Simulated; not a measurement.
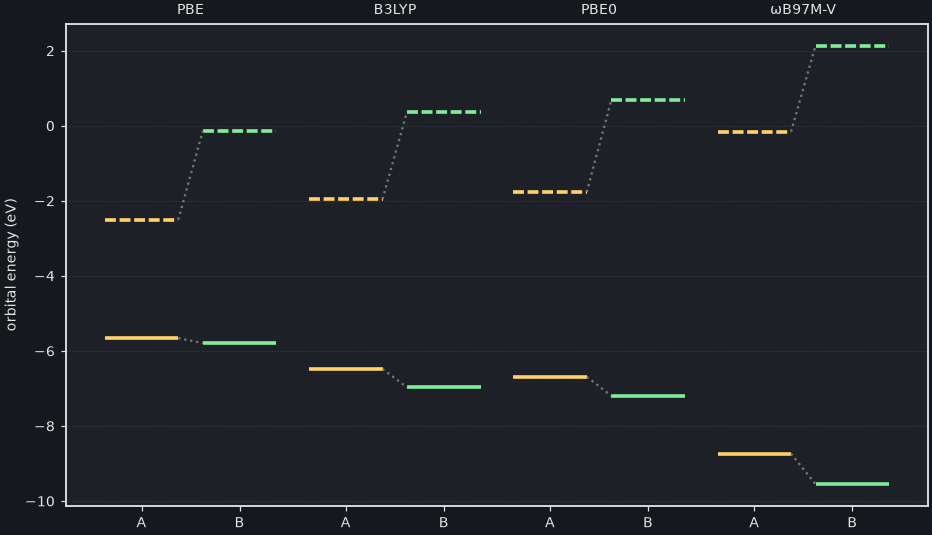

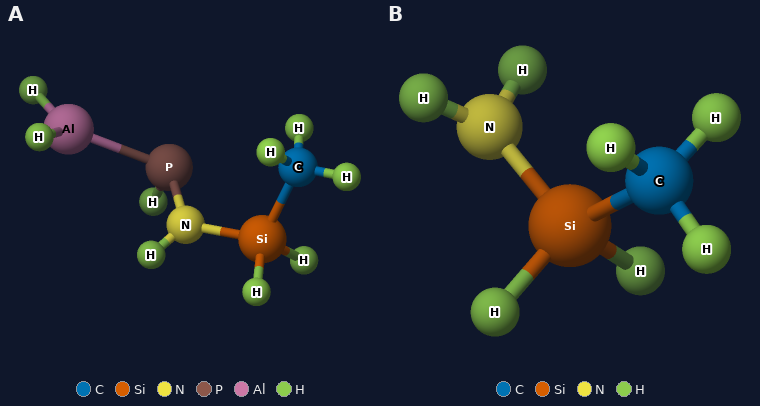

One change: A, CH₉AlNPSi (SMILES C[SiH2]N[PH][AlH2]), becomes B, CH₇NSi (SMILES C[SiH2]N). AlPH₃ (bound through P) on N is replaced by H. HOMO (solid) and LUMO (dashed) computed in def2-TZVPP at PBE0-D4/def2-TZVP geometries, both minima by their frequencies, gas phase. Empty levels above zero depend strongly on the basis.

What does the change do to HOMO and LUMO?

Answer. PBE: the HOMO falls by 0.13 eV, the LUMO rises by 2.36 eV, and the separation goes from 3.16 to 5.65 eV. B3LYP: the HOMO falls by 0.48 eV, the LUMO rises by 2.33 eV, and the separation goes from 4.53 to 7.34 eV. PBE0: the HOMO falls by 0.50 eV, the LUMO rises by 2.45 eV, and the separation goes from 4.92 to 7.88 eV. ωB97M-V: the HOMO falls by 0.82 eV, the LUMO rises by 2.29 eV, and the separation goes from 8.58 to 11.69 eV.

Do the functionals agree on the effect?

Answer. They agree on the direction for both levels; the HOMO shift lies between −0.82 and −0.13 eV and the LUMO shift between 2.29 and 2.45 eV, while the separations themselves differ by up to 6.0 eV between functionals.

Known limits of this run: one conformer of each flexible molecule.
